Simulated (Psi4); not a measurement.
# S$_{2}$F$_{2}$: excited-state calculation (part 2 of 2)

Continued. System: S$_{2}$F$_{2}$ (Difluorodisulfane), SMILES FSSF. Method: TDDFT (mPW1PW91)/6-31+G**, RKS (Psi4 1.11). The geometry comes from this level: GFN2-xTB. The settings are looser than a standard set-up, so the numbers are not reference values.

Geometry of the input (Å):
```
F  -1.8073  -0.2217  -0.6279
S  -0.4592  0.8055  -0.6237
S  1.0556  -0.3035  -0.2178
F  1.2109  -0.2803  1.4693
```

## What the program printed, continued
```
   => Auxiliary Basis Set <=

  Basis Set: (6-31+G** AUX)
    Blend: HEAVY-AUG-CC-PVDZ-JKFIT
    Number of shells: 136
    Number of basis functions: 502
    Number of Cartesian functions: 502
    Spherical Harmonics?: false
    Max angular momentum: 3

  Cached 100.0% of DFT collocation blocks in 0.173 [GiB].

  Minimum eigenvalue in the overlap matrix is 9.8756540114E-04.
  Reciprocal condition number of the overlap matrix is 1.3541115858E-04.
    Using symmetric orthogonalization.

  ==> Pre-Iterations <==

  SCF Guess: Orbitals guess was supplied from a previous computation.

   -------------------------
    Irrep   Nso     Nmo
   -------------------------
     A         84      84
   -------------------------
    Total      84      84
   -------------------------

  ==> Iterations <==

                           Total Energy        Delta E     RMS |[F,P]|

   @DF-RKS iter   0:  -995.57483203456218   -9.95575e+02   3.74475e-02
   @DF-RKS iter   1:  -995.96368088414101   -3.88849e-01   2.41060e-03 DIIS/ADIIS
   @DF-RKS iter   2:  -995.96095749252231    2.72339e-03   2.82018e-03 DIIS/ADIIS
   @DF-RKS iter   3:  -995.98381229095503   -2.28548e-02   8.95189e-04 DIIS/ADIIS
   @DF-RKS iter   4:  -995.98579414298933   -1.98185e-03   1.12105e-04 DIIS/ADIIS
   @DF-RKS iter   5:  -995.98582866319975   -3.45202e-05   1.59303e-05 DIIS
   @DF-RKS iter   6:  -995.98582969941765   -1.03622e-06   2.54324e-06 DIIS
   @DF-RKS iter   7:  -995.98582971979454   -2.03769e-08   2.17650e-06 DIIS
   @DF-RKS iter   8:  -995.98582973374141   -1.39469e-08   7.95777e-07 DIIS
  Energy and wave function converged.

  ==> Post-Iterations <==

   Electrons on quadrature grid:
      Ntotal   =   49.9999575663 ; deviation = -4.243e-05

    Orbital Energies [Eh]
    ---------------------

    Doubly Occupied:

       1A    -89.212978     2A    -89.212834     3A    -24.838325
       4A    -24.838234     5A     -8.138421     6A     -8.138195
       7A     -6.081954     8A     -6.081730     9A     -6.076158
      10A     -6.075663    11A     -6.068736    12A     -6.068585
      13A     -1.244670    14A     -1.240615    15A     -0.897054
      16A     -0.704207    17A     -0.563652    18A     -0.514956
      19A     -0.503638    20A     -0.474731    21A     -0.474399
      22A     -0.456737    23A     -0.389401    24A     -0.329551
      25A     -0.327555

    Virtual:

      26A     -0.090896    27A     -0.084730    28A     -0.032665
      29A      0.016086    30A      0.050771    31A      0.055676
      32A      0.059314    33A      0.069247    34A      0.093493
      35A      0.093551    36A      0.131348    37A      0.212643
      38A      0.218138    39A      0.246549    40A      0.284136
      41A      0.284579    42A      0.291126    43A      0.334127
      44A      0.337101    45A      0.379709    46A      0.444348
      47A      0.465981    48A      0.480513    49A      0.481245
      50A      0.488417    51A      0.530885    52A      0.566410
      53A      0.597167    54A      0.607586    55A      0.682930
      56A      0.716646    57A      0.789606    58A      0.891491
      59A      0.893136    60A      0.934296    61A      0.938011
      62A      1.252487    63A      1.515747    64A      1.551376
      65A      1.554716    66A      1.572376    67A      1.578280
      68A      1.609548    69A      1.831485    70A      1.832685
      71A      1.833618    72A      1.848112    73A      1.911041
      74A      1.912203    75A      1.923364    76A      1.939677
      77A      1.991946    78A      2.005312    79A      2.486448
      80A      2.501212    81A      3.852923    82A      3.996148
      83A      5.100222    84A      5.145265

    Final Occupation by Irrep:
              A
    DOCC [    25 ]
    NA   [    25 ]
    NB   [    25 ]

  @DF-RKS Final Energy:  -995.98582973374141

   => Energetics <=

    Nuclear Repulsion Energy =            224.8340048360407195
    One-Electron Energy =               -1824.9080057521009621
    Two-Electron Energy =                 658.7863092549730482
    DFT Exchange-Correlation Energy =     -54.6981380726542668
    Empirical Dispersion Energy =           0.0000000000000000
    VV10 Nonlocal Energy =                  0.0000000000000000
    Total Energy =                       -995.9858297337414115

Computation Completed

Properties will be evaluated at   0.000000,   0.000000,   0.000000 [a0]

Properties computed using the SCF density matrix

 Multipole Moments:

 ------------------------------------------------------------------------------------
     Multipole            Electronic (a.u.)      Nuclear  (a.u.)        Total (a.u.)
 ------------------------------------------------------------------------------------

 L = 1.  Multiply by 2.5417464519 to convert [e a0] to [Debye]
 Dipole X            :         -7.4742835            7.8894554            0.4151719
 Dipole Y            :         -6.2930290            6.6401387            0.3471097
 Dipole Z            :         10.5479769          -11.1309025           -0.5829256
 Magnitude           :                                                    0.7953961

 ------------------------------------------------------------------------------------

	total time  =          5 seconds =       0.08 minutes

******************************************************************************************
**********                               WARNING                                **********
**********       The names of excited state variables changed between 1.5       **********
**********     and 1.6. For a quick solution, remove the symmetry specifier     **********
**********   from the variable name. For full details, see 'Notes on Psivars'   **********
**********                        in the documentation.                         **********
******************************************************************************************

         ---------------------------------------------------------
                         TDSCF excitation energies
         ---------------------------------------------------------

  ==> Options <==

     Residual threshold  : 1.0000e-04
     Initial guess       : denominators
     Reference           : RHF
     Solver type         : RPA (Hamiltonian)

  ==> Requested Excitations <==

      3 singlet states with A symmetry

  ==> Seeking the lowest 3 singlet states with A symmetry

                        Generalized Hamiltonian Solver

  ==> Options <==

    Max number of iterations        = 60
    Eigenvector tolerance           = 1.0000e-04
    Max number of expansion vectors = 600

  => Iterations <=
                              Max[D[value]]     Max[|R|]   # vectors
  HamiltonianSolver iter   1:   1.97673e-01  1.91960e-01     12
  HamiltonianSolver iter   2:   7.43298e-03  5.93843e-02     18
  HamiltonianSolver iter   3:   5.68360e-04  1.96316e-02     24
  HamiltonianSolver iter   4:   7.64988e-05  5.68991e-03     30
  HamiltonianSolver iter   5:   6.49611e-06  1.11460e-03     36
  HamiltonianSolver iter   6:   1.96304e-07  2.39153e-04     42
  HamiltonianSolver iter   7:   8.03387e-09  5.93786e-05     46      Converged

******************************************************************************************
**********                               WARNING                                **********
**********  Length-gauge rotatory strengths are **NOT** gauge-origin invariant  **********
******************************************************************************************

                                    Excitation Energy         Total Energy        Oscillator Strength             Rotatory Strength
     #   Sym: GS->ES (Trans)        au              eV              au          au (length)    au (velocity)    au (length)    au (velocity)
    ---- -------------------- --------------- --------------- --------------- --------------- --------------- --------------- ---------------
     1        A->A (1 A)       0.17036         4.63574        -995.81547       0.0000          0.0001         -0.0003         -0.0046
     2        A->A (1 A)       0.17524         4.76857        -995.81059       0.0008          0.0003         -0.0265         -0.0221
     3        A->A (1 A)       0.18963         5.16023        -995.79619       0.0037          0.0071          0.0525          0.0728

Contributing excitations and de-excitations
Only contributions with abs(coeff) > 1.00e-01 will be printed:

Excited State    1 (1 A):   0.17036 au   267.45 nm f = 0.0000
  Sums of squares: Xssq =  1.004119e+00; Yssq =  4.118967e-03; Xssq - Yssq =  1.000000e+00
     24a  ->  26a     0.756879 (57.287%)
     25a  ->  27a    -0.646525 (41.799%)

Excited State    2 (1 A):   0.17524 au   260.00 nm f = 0.0008
  Sums of squares: Xssq =  1.002361e+00; Yssq =  2.360856e-03; Xssq - Yssq =  1.000000e+00
     24a  ->  27a    -0.665235 (44.254%)
     25a  ->  26a     0.735898 (54.155%)

Excited State    3 (1 A):   0.18963 au   240.27 nm f = 0.0037
  Sums of squares: Xssq =  1.001922e+00; Yssq =  1.921891e-03; Xssq - Yssq =  1.000000e+00
     24a  ->  26a    -0.646323 (41.773%)
     25a  ->  27a    -0.758383 (57.514%)

******************************************************************************************
**********                               WARNING                                **********
**********       The names of excited state variables changed between 1.5       **********
**********     and 1.6. For a quick solution, remove the symmetry specifier     **********
**********   from the variable name. For full details, see 'Notes on Psivars'   **********
**********                        in the documentation.                         **********
******************************************************************************************

    Psi4 run time: 0:00:17.30
```

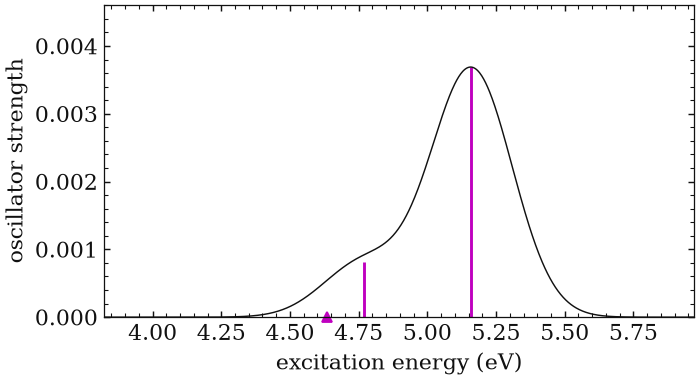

*Computed excitations as sticks (degenerate states added up, dark ones marked on the axis), with a Gaussian envelope of 0.35 eV full width at half maximum, scaled to the tallest.*

Of the 3 states the lowest lies at 4.64 eV (f = 0.000); the strongest line is at 5.16 eV, or 240 nm (f = 0.004).

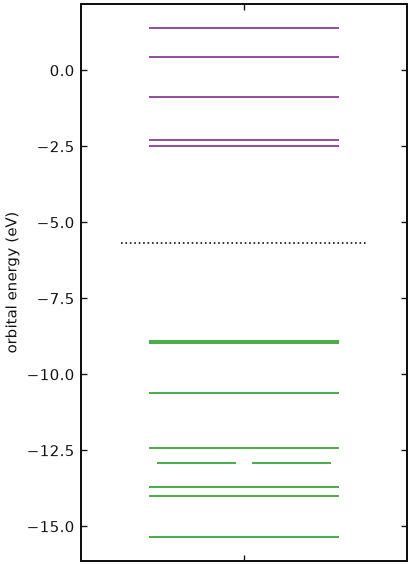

*Orbital energies near the frontier; the dotted line parts filled from empty levels, and levels within 0.02 eV of each other stand side by side.*

Highest filled −8.91 eV, lowest empty −2.47 eV, 6.44 eV apart.

## Key numbers

| quantity | value |
| --- | --- |
| outcome | converged |
| total energy | −995.985830 hartree |
| HOMO | −8.91 eV |
| LUMO | −2.47 eV |
| dipole moment | 2.02 D |
| lowest excitation | 4.64 eV |
| hardware | 1 thread of AMD EPYC (Zen 3), 192 GiB of memory available, shared host |
| wall time | 19 s |
| peak memory | 0.42 GiB |

## Notes

Settings noted for this run: ints_tolerance set to 1e-07; basis_guess set to true. These settings are looser than, or depart from, a standard set-up, so the numbers are not reference values for this system.
